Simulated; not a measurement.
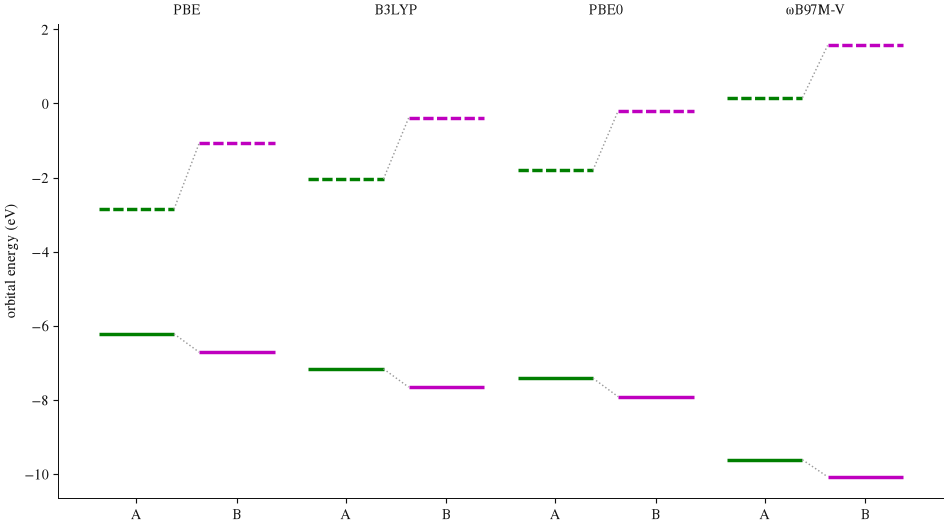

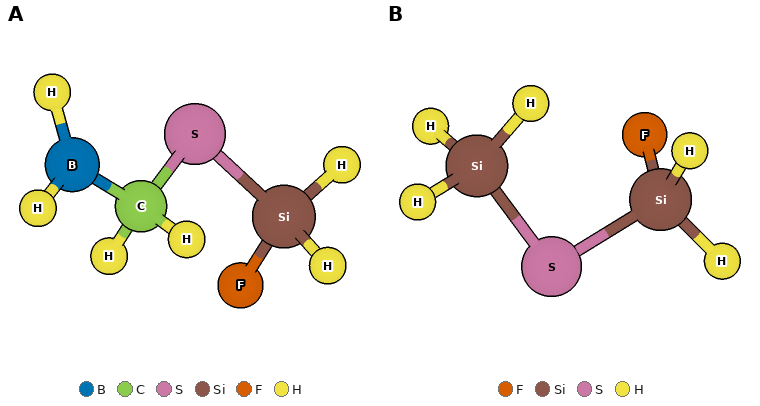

One change: A, CH₆BFSSi (SMILES BCS[SiH2]F), becomes B, Si₂H₅SF (SMILES F[SiH2]S[SiH3]). CH₄B (bound through C) on S is replaced by SiH₃. HOMO (solid) and LUMO (dashed) computed in def2-TZVPP at PBE0-D4/def2-TZVP geometries, both minima by their frequencies, gas phase. Empty levels above zero depend strongly on the basis.

What does the change do to HOMO and LUMO?

Answer. PBE: the HOMO falls by 0.49 eV, the LUMO rises by 1.78 eV, and the separation goes from 3.36 to 5.64 eV. B3LYP: the HOMO falls by 0.49 eV, the LUMO rises by 1.65 eV, and the separation goes from 5.12 to 7.27 eV. PBE0: the HOMO falls by 0.50 eV, the LUMO rises by 1.60 eV, and the separation goes from 5.62 to 7.71 eV. ωB97M-V: the HOMO falls by 0.46 eV, the LUMO rises by 1.41 eV, and the separation goes from 9.77 to 11.64 eV.

Do the functionals agree on the effect?

Answer. They agree on the direction for both levels; the HOMO shift lies between −0.50 and −0.46 eV and the LUMO shift between 1.41 and 1.78 eV, while the separations themselves differ by up to 6.4 eV between functionals.

Note: one conformer of each flexible molecule.
